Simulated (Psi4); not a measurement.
# BHSCl (SMILES S[B]Cl) at UM06-2X/def2-SVP (Cholesky decomposition, cholesky tolerance 0.001, sweep point 6)

Aim: the vertical doublet–quartet gap of BHSCl at UM06-2X/def2-SVP (Cholesky decomposition, cholesky tolerance 0.001, sweep point 6), from 2 runs. The job is set up through a Python script.

The results are computed with Psi4 1.11.

2 further runs of the same task are left out: 2 set aside as unsound or not needed.

### Step 1. The structure to begin with

BHSCl has 4 atoms, charge 0, and is taken as a doublet. As SMILES, `S[B]Cl`. The shape is that of a PBE0-D4/def2-TZVP optimisation.

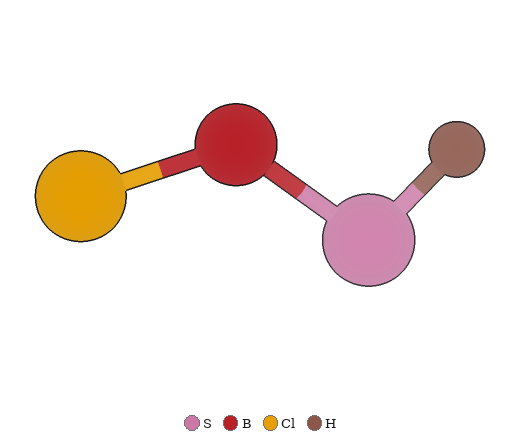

Viewed from a chosen angle; sulfur pink, boron red, chlorine amber, hydrogen brown.

### Step 2. A single-point energy at UM06-2X/def2-SVP (Cholesky decomposition, cholesky tolerance 0.001, sweep point 6)

Contents of run.py:

```python
import psi4

psi4.set_memory('1600 MB')
psi4.set_num_threads(1)
psi4.core.set_output_file('run.log', False)

molecule = psi4.geometry("""
0 2
S      1.07034088    -1.49118288     1.00420046
B     -0.56616195     0.89894272    -0.65346729
Cl    -3.80609739     1.16407129    -0.80747997
H      3.40698723    -0.68578161     0.41838536
units bohr
symmetry c1
""")

options = {'reference': 'uks', 'puream': True, 'scf_type': 'cd', 'dft_radial_points': 99, 'dft_spherical_points': 590, 'cholesky_tolerance': 0.001, 'maxiter': 150}
psi4.set_options(options)

e_tot, wfn = psi4.energy('m06-2x/def2-SVP', return_wfn=True)
print('E =', round(e_tot, 9))
```

Command:

```bash
$ python run.py
```

run.log:

```text
[...]
  Running in c1 symmetry.
[...]
  Nuclear repulsion =  106.345080281420010
[...]
  Multiplicity = 2
[...]
  Nalpha       = 20
  Nbeta        = 19
[...]
    Number of basis functions: 55
[...]
   @UKS iter   1:  -883.47611148690157   -1.39876e-01   3.81715e-03 DIIS/ADIIS
[...]
   @UKS iter  10:  -883.50721443582415   -1.05242e-08   2.38251e-07 DIIS
[...]
   @S^2 Observed:                7.558402621E-01
[...]
    Orbital Energies [Eh]
    ---------------------
    Alpha Occupied:
       1A   -102.652151     2A    -89.922519     3A     -9.822706
       4A     -8.288170     5A     -7.548129     6A     -7.544199
       7A     -7.544138     8A     -7.142840     9A     -6.210557
      10A     -6.209082    11A     -6.205998    12A     -0.951572
      13A     -0.848651    14A     -0.571465    15A     -0.497198
      16A     -0.448924    17A     -0.433189    18A     -0.417554
      19A     -0.348248    20A     -0.255146
    Alpha Virtual:
      21A     -0.014307    22A      0.060343    23A      0.155694
      24A      0.182106    25A      0.214981    26A      0.288286
[...]
  @UKS Final Energy:  -883.50721443582415
   => Energetics <=
    Nuclear Repulsion Energy =            106.3450802814200102
    One-Electron Energy =               -1429.9471757096616784
    Two-Electron Energy =                 467.7395104407330564
    DFT Exchange-Correlation Energy =     -27.6446294483155484
    Empirical Dispersion Energy =           0.0000000000000000
    VV10 Nonlocal Energy =                  0.0000000000000000
    Total Energy =                       -883.5072144358241530
[...]
 Multipole Moments:
 ------------------------------------------------------------------------------------
     Multipole            Electronic (a.u.)      Nuclear  (a.u.)        Total (a.u.)
 ------------------------------------------------------------------------------------
 L = 1.  Multiply by 2.5417464519 to convert [e a0] to [Debye]
 Dipole X            :         -2.7632839            3.2177625            0.4544786
 Dipole Y            :          1.2784164           -1.3650286           -0.0866123
 Dipole Z            :         -0.8693152            0.9249063            0.0555911
 Magnitude           :                                                    0.4659859
[...]
```

Standard output:

```text
E = -883.507214436
```

Wall time 8.1 s (1 thread of AMD EPYC 9R45 (Zen 5), shared host); peak memory 0.93 GiB.

### Step 3. The quartet

Contents of run.py:

```python
import psi4

psi4.set_memory('1600 MB')
psi4.set_num_threads(1)
psi4.core.set_output_file('output.dat', False)

geom = psi4.geometry("""
0 4
S      1.07034088    -1.49118288     1.00420046
B     -0.56616195     0.89894272    -0.65346729
Cl    -3.80609739     1.16407129    -0.80747997
H      3.40698723    -0.68578161     0.41838536
units au
symmetry c1
""")

options = {'basis': 'def2-SVP', 'reference': 'uks', 'puream': True, 'scf_type': 'cd', 'dft_radial_points': 99, 'dft_spherical_points': 590, 'cholesky_tolerance': 0.001, 'maxiter': 150}
psi4.set_options(options)

e_tot, wfn = psi4.energy('m06-2x', return_wfn=True)
print('E =', round(e_tot, 9))
```

Command:

```bash
$ python run.py
```

output.dat:

```text
[...]
  Running in c1 symmetry.
[...]
  Nuclear repulsion =  106.345080281420010
[...]
  Multiplicity = 4
[...]
  Nalpha       = 21
  Nbeta        = 18
[...]
    Number of basis functions: 55
[...]
   @UKS iter   1:  -883.24553347644451    9.07019e-02   5.27533e-03 ADIIS/DIIS
[...]
   @UKS iter  10:  -883.31484828300142   -4.55151e-08   8.90591e-07 DIIS
[...]
   @S^2 Observed:                3.758386836E+00
[...]
    Orbital Energies [Eh]
    ---------------------
    Alpha Occupied:
       1A   -102.616716     2A    -90.022264     3A     -9.785664
       4A     -8.382231     5A     -7.510537     6A     -7.509990
       7A     -7.507545     8A     -7.052115     9A     -6.314722
      10A     -6.302487    11A     -6.299733    12A     -0.939858
      13A     -0.904936    14A     -0.596697    15A     -0.523076
      16A     -0.471946    17A     -0.469056    18A     -0.394370
      19A     -0.391088    20A     -0.228939    21A     -0.152969
    Alpha Virtual:
      22A      0.017718    23A      0.144900    24A      0.180783
      25A      0.218093    26A      0.308075    27A      0.338546
[...]
  @UKS Final Energy:  -883.31484828300142
   => Energetics <=
    Nuclear Repulsion Energy =            106.3450802814200102
    One-Electron Energy =               -1429.3101106097744832
    Two-Electron Energy =                 467.2905684789035377
    DFT Exchange-Correlation Energy =     -27.6403864335504643
    Empirical Dispersion Energy =           0.0000000000000000
    VV10 Nonlocal Energy =                  0.0000000000000000
    Total Energy =                       -883.3148482830014245
[...]
 Multipole Moments:
 ------------------------------------------------------------------------------------
     Multipole            Electronic (a.u.)      Nuclear  (a.u.)        Total (a.u.)
 ------------------------------------------------------------------------------------
 L = 1.  Multiply by 2.5417464519 to convert [e a0] to [Debye]
 Dipole X            :         -1.9690993            3.2177625            1.2486632
 Dipole Y            :          0.2891798           -1.3650286           -1.0758488
 Dipole Z            :         -0.1834081            0.9249063            0.7414982
 Magnitude           :                                                    1.8073267
[...]
```

On the terminal:

```text
E = -883.314848283
```

Wall time 8.1 s (1 thread of AMD EPYC 9R45 (Zen 5), shared host); peak memory 0.93 GiB.

### Step 4. Summary of results

Level: UM06-2X/def2-SVP (Cholesky decomposition, cholesky tolerance 0.001, sweep point 6).

| quantity | value |
| --- | --- |
| doublet: total energy | -883.50721 Eh |
| doublet: dipole moment | 1.18 D |
| doublet: HOMO energy (highest over α and β) | -6.94 eV |
| doublet: LUMO energy (lowest over α and β) | -1.00 eV |
| doublet: ⟨S²⟩ | 0.756 |
| quartet: total energy | -883.31485 Eh |
| quartet: dipole moment | 4.59 D |
| quartet: HOMO energy (highest over α and β) | -4.16 eV |
| quartet: ⟨S²⟩ | 3.758 |
| vertical energy of the quartet above the doublet | 5.235 eV |

What this shows: At this shape the quartet lies 5.23 eV (121 kcal/mol) above the doublet.
